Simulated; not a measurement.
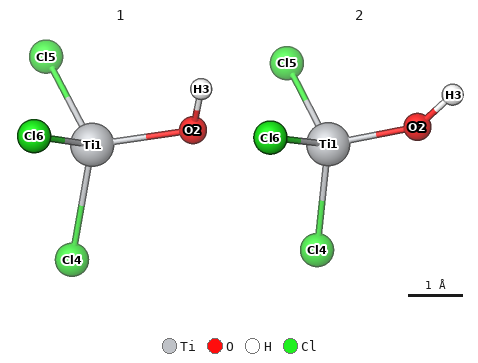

Two geometries of TiHOCl₃, drawn at one scale. One is the start of a relaxation, the other its converged end. The picture is a ball-and-stick view, seen from a free direction.

All numbers below come from an electronic-structure code, RKS PBE0-D4/def2-SVP. Settings: no spin polarisation; force threshold 0.02 eV/Å; at most 40 steps.

**Which geometry has the lower energy?**

Structure 2 is the relaxed one. The run prepares the start of a later molecular dynamics calculation, from a guessed geometry. The atom that moves furthest after the best rigid fit is H3 (0.31 Å). By element the largest moves are H 0.31 Å, O 0.30 Å, Cl 0.23 Å, Ti 0.06 Å. Near-neighbour distances that change, for instance: Ti1–Cl4 2.370 → 2.175 Å, Ti1–O2 1.920 → 1.727 Å, O2–H3 1.010 → 0.963 Å. Bond angles that change, for instance: Ti1–O2–H3 109.5° → 147.5°. After 7 accepted moves (9 points after the start) the energy has fallen by 31.1 kcal/mol. The largest force component goes from 3.3 to 0.0064 eV/Å. The line search rejected the trial steps at points 5, 8 of the run, counted from 0.

A run of the PBE0-D4/def2-SVP relaxation behind this (6 atoms in its input) took 38 s on 2 threads of Arm Neoverse V2, with a peak memory of 0.27 GiB. The command was `dft run input.yaml --threads 2 --pin off --max-ram 3072MiB --backend cpu --events-out ev --progress --plain --runs-dir out`. The host was shared with other jobs. The program was a development build.
